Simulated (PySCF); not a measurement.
**Geometry relaxation of CCl$_{2}$F$_{4}$Si**

System: CCl$_{2}$F$_{4}$Si, SMILES FC(F)(F)[Si](F)(Cl)Cl.
Method: PBE0-D3(BJ)/def2-SVP geometry optimisation, gas phase (PySCF 2.14.0).

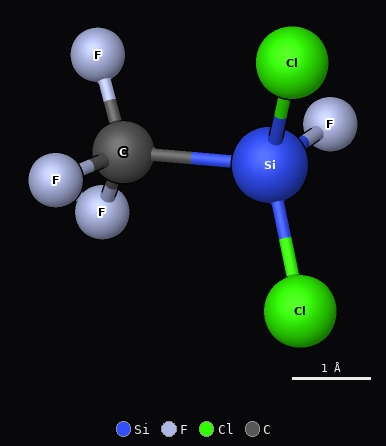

Figure 1. The starting structure (ball-and-stick view, seen at a tilt).

### Input
```
{"job": {"xc": "PBE0", "basis": "def2-SVP", "d3": "d3bj", "grid": 2, "kind": "geom", "shake": 0.01}, "charge": 0, "multiplicity": 1}
Si     0.955896    -0.291094     0.052870
F      1.140104    -0.993835    -1.371406
Cl     1.129899    -1.612819     1.469294
Cl     2.082501     1.366014     0.099181
C     -0.949671     0.260614    -0.059401
F     -1.783953    -0.773087    -0.186713
F     -1.191161     1.085645    -1.082082
F     -1.337538     0.930009     1.050356
```

The first line tells a small driver script what to run in PySCF; the rest is the geometry in Å.

Launch command:
```bash
OMP_NUM_THREADS=1 python <driver script> task.json out
```

### What the program printed
```
step   0  E = -1645.98071918  max force = 0.042918
step   1  E = -1645.98771577  max force = 0.010632
step   2  E = -1645.98829245  max force = 0.004506
step   3  E = -1645.98844087  max force = 0.001637
step   4  E = -1645.98846085  max force = 0.000680
step   5  E = -1645.98847086  max force = 0.000692
step   6  E = -1645.98847912  max force = 0.000560
step   7  E = -1645.98848562  max force = 0.000951
step   8  E = -1645.98849098  max force = 0.001243
step   9  E = -1645.98849562  max force = 0.000812
step  10  E = -1645.98849861  max force = 0.000278
optimisation converged
```

### Trajectory as extended XYZ (Å, eV, eV/Å), 11 frames, from step=0 to step=10
```
8
Properties=species:S:1:pos:R:3:forces:R:3 step=0 energy=-44789.41673
Si    0.9559   -0.2911    0.0529   -2.2069   1.3285  -1.7837
F     1.1401   -0.9938   -1.3714    0.3849  -0.2646  -0.3127
Cl    1.1299   -1.6128    1.4693    0.4401  -1.1595   1.5122
Cl    2.0825    1.3660    0.0992    0.3726   0.2206   0.2471
C    -0.9497    0.2606   -0.0594    0.0075   0.4804   0.6083
F    -1.7839   -0.7731   -0.1867    0.2938  -0.2175  -0.0282
F    -1.1912    1.0857   -1.0821    0.3607  -0.1384  -0.1442
F    -1.3375    0.9300    1.0504    0.3473  -0.2494  -0.0986
8
Properties=species:S:1:pos:R:3:forces:R:3 step=1 energy=-44789.60712
Si    0.8306   -0.3401   -0.1642    0.5467   0.0776   0.4079
F     1.0295   -1.0540   -1.5848   -0.1046   0.0319  -0.0259
Cl    1.1740   -1.6679    1.3363   -0.0337  -0.0230  -0.1475
Cl    2.1063    1.2391    0.0019   -0.1010  -0.1329  -0.1262
C    -0.9451    0.3216    0.0454   -0.1479   0.0052  -0.0065
F    -1.8445   -0.6632    0.0070   -0.0450  -0.0045  -0.0379
F    -1.2558    1.2079   -0.9008   -0.0525   0.0311  -0.0354
F    -1.0482    0.9270    1.2324   -0.0620   0.0145  -0.0283
8
Properties=species:S:1:pos:R:3:forces:R:3 step=2 energy=-44789.62281
Si    0.8480   -0.3333   -0.1403    0.0910   0.0978   0.2317
F     1.0156   -1.0367   -1.5701   -0.0560  -0.0058  -0.0604
Cl    1.1973   -1.6919    1.3277   -0.0304   0.0273  -0.0827
Cl    2.1314    1.2360   -0.0100   -0.0697  -0.0699  -0.0374
C    -0.9523    0.3238    0.0483   -0.0083  -0.0175  -0.0125
F    -1.8465   -0.6657   -0.0071    0.0407  -0.0280  -0.0108
F    -1.2594    1.2052   -0.9051    0.0463   0.0045  -0.0261
F    -1.0873    0.9331    1.2299   -0.0136  -0.0083  -0.0018
8
Properties=species:S:1:pos:R:3:forces:R:3 step=3 energy=-44789.62685
Si    0.8529   -0.3238   -0.1202   -0.0252   0.0086   0.0328
F     0.9930   -1.0169   -1.5594   -0.0001  -0.0207  -0.0436
Cl    1.2012   -1.7035    1.3236   -0.0018   0.0267  -0.0168
Cl    2.1363    1.2401   -0.0106   -0.0037  -0.0049   0.0166
C    -0.9504    0.3224    0.0493    0.0842  -0.0238   0.0138
F    -1.8309   -0.6781   -0.0244   -0.0015   0.0104  -0.0012
F    -1.2426    1.1999   -0.9130    0.0017   0.0013   0.0111
F    -1.1126    0.9305    1.2280   -0.0536   0.0024  -0.0128
8
Properties=species:S:1:pos:R:3:forces:R:3 step=4 energy=-44789.62739
Si    0.8547   -0.3214   -0.1150   -0.0192  -0.0173  -0.0212
F     0.9923   -1.0116   -1.5573    0.0044  -0.0020  -0.0022
Cl    1.2024   -1.7040    1.3242    0.0034   0.0108   0.0021
Cl    2.1368    1.2421   -0.0026    0.0082   0.0084   0.0178
C    -0.9486    0.3207    0.0485   -0.0060   0.0161   0.0350
F    -1.8260   -0.6815   -0.0349   -0.0010  -0.0227  -0.0110
F    -1.2359    1.1989   -0.9146    0.0137   0.0126  -0.0185
F    -1.1290    0.9273    1.2251   -0.0034  -0.0059  -0.0020
8
Properties=species:S:1:pos:R:3:forces:R:3 step=5 energy=-44789.62766
Si    0.8554   -0.3196   -0.1110   -0.0114  -0.0172  -0.0356
F     0.9967   -1.0074   -1.5548    0.0048   0.0110   0.0228
Cl    1.2015   -1.7027    1.3271    0.0042  -0.0062   0.0119
Cl    2.1357    1.2445    0.0106    0.0101   0.0110   0.0108
C    -0.9489    0.3194    0.0460   -0.0137   0.0149   0.0239
F    -1.8225   -0.6856   -0.0490   -0.0038  -0.0053  -0.0099
F    -1.2283    1.1999   -0.9179    0.0019   0.0066  -0.0072
F    -1.1428    0.9221    1.2225    0.0080  -0.0148  -0.0167
8
Properties=species:S:1:pos:R:3:forces:R:3 step=6 energy=-44789.62789
Si    0.8563   -0.3180   -0.1044    0.0051  -0.0035  -0.0229
F     1.0087   -1.0013   -1.5492    0.0042   0.0147   0.0288
Cl    1.1972   -1.7020    1.3334   -0.0001  -0.0194   0.0141
Cl    2.1337    1.2477    0.0346    0.0039   0.0058   0.0006
C    -0.9499    0.3175    0.0397   -0.0219   0.0040  -0.0095
F    -1.8199   -0.6892   -0.0742   -0.0030   0.0083  -0.0087
F    -1.2174    1.2038   -0.9230   -0.0042  -0.0007   0.0029
F    -1.1618    0.9120    1.2164    0.0159  -0.0093  -0.0052
8
Properties=species:S:1:pos:R:3:forces:R:3 step=7 energy=-44789.62807
Si    0.8574   -0.3169   -0.0942    0.0164   0.0135   0.0042
F     1.0283   -0.9938   -1.5394    0.0035   0.0084   0.0170
Cl    1.1862   -1.7044    1.3433   -0.0064  -0.0227   0.0083
Cl    2.1311    1.2503    0.0694   -0.0039  -0.0026  -0.0072
C    -0.9515    0.3159    0.0289   -0.0175  -0.0122  -0.0489
F    -1.8187   -0.6904   -0.1112    0.0011   0.0206  -0.0021
F    -1.2020    1.2118   -0.9301   -0.0060  -0.0072   0.0145
F    -1.1841    0.8980    1.2067    0.0127   0.0022   0.0141
8
Properties=species:S:1:pos:R:3:forces:R:3 step=8 energy=-44789.62821
Si    0.8582   -0.3174   -0.0830    0.0182   0.0216   0.0283
F     1.0501   -0.9876   -1.5279    0.0023  -0.0026  -0.0040
Cl    1.1681   -1.7112    1.3533   -0.0105  -0.0138  -0.0024
Cl    2.1294    1.2495    0.1062   -0.0084  -0.0099  -0.0086
C    -0.9523    0.3159    0.0159   -0.0061  -0.0202  -0.0639
F    -1.8192   -0.6867   -0.1503    0.0055   0.0226   0.0037
F    -1.1850    1.2230   -0.9370   -0.0043  -0.0101   0.0185
F    -1.2026    0.8849    1.1961    0.0033   0.0125   0.0283
8
Properties=species:S:1:pos:R:3:forces:R:3 step=9 energy=-44789.62834
Si    0.8583   -0.3197   -0.0761    0.0088   0.0158   0.0305
F     1.0636   -0.9859   -1.5207    0.0009  -0.0087  -0.0162
Cl    1.1494   -1.7203    1.3584   -0.0091  -0.0010  -0.0095
Cl    2.1307    1.2441    0.1293   -0.0064  -0.0118  -0.0037
C    -0.9517    0.3183    0.0069    0.0039  -0.0144  -0.0418
F    -1.8215   -0.6788   -0.1739    0.0056   0.0134   0.0059
F    -1.1731    1.2334   -0.9406   -0.0002  -0.0062   0.0130
F    -1.2088    0.8795    1.1899   -0.0034   0.0129   0.0217
8
Properties=species:S:1:pos:R:3:forces:R:3 step=10 energy=-44789.62842
Si    0.8574   -0.3236   -0.0740   -0.0023   0.0003   0.0141
F     1.0670   -0.9885   -1.5188   -0.0016  -0.0071  -0.0143
Cl    1.1324   -1.7303    1.3579   -0.0043   0.0080  -0.0104
Cl    2.1357    1.2339    0.1383   -0.0004  -0.0088   0.0030
C    -0.9499    0.3229    0.0030    0.0092  -0.0003   0.0007
F    -1.8252   -0.6682   -0.1807    0.0004  -0.0004   0.0031
F    -1.1662    1.2421   -0.9409    0.0038   0.0016   0.0006
F    -1.2042    0.8822    1.1886   -0.0048   0.0066   0.0033
```

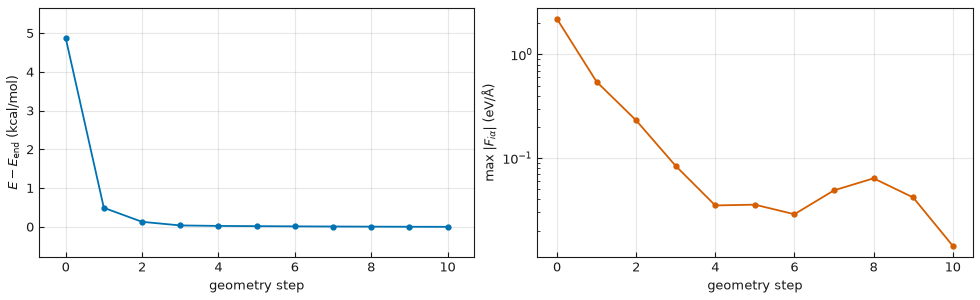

Figure 2. Progress of the relaxation, step by step (steps are counted from 0).

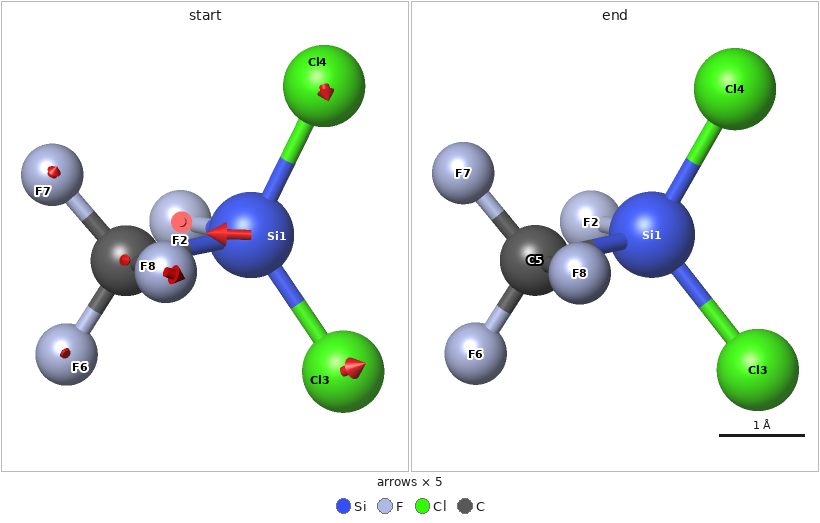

Figure 3. Before (left) and after (right) the relaxation, at one scale (ball-and-stick view, seen at a tilt). The red arrows give the displacements, magnified 5 times. The atom that moves furthest after the best rigid fit is Si1 (0.11 Å). By element the largest moves are Si 0.11 Å, Cl 0.07 Å, F 0.06 Å, C 0.02 Å. Among the contacts that change: Si1–Cl3 1.945 → 2.026 Å, Si1–C5 1.987 → 1.921 Å, Si1–Cl4 2.004 → 2.026 Å, C5–F8 1.353 → 1.335 Å. Among the angles that change: Cl3–Si1–Cl4 119.6° → 112.0°, F2–Si1–C5 100.5° → 107.4°. The energy falls by 4.88 kcal/mol in 10 geometry steps. The largest force component goes from 2.2 to 0.014 eV/Å. (Atoms are counted from 1 in the order of the input.)

### Results in brief

```csv
quantity,value
outcome,converged
total energy,−1645.988499 hartree
dipole moment,0.90 D
point group,Cs
hardware,"1 CPU thread, shared host"
wall time,92 s
peak memory,0.61 GiB
```

Hardware: one thread of Arm Neoverse V1. The machine was shared with other jobs.
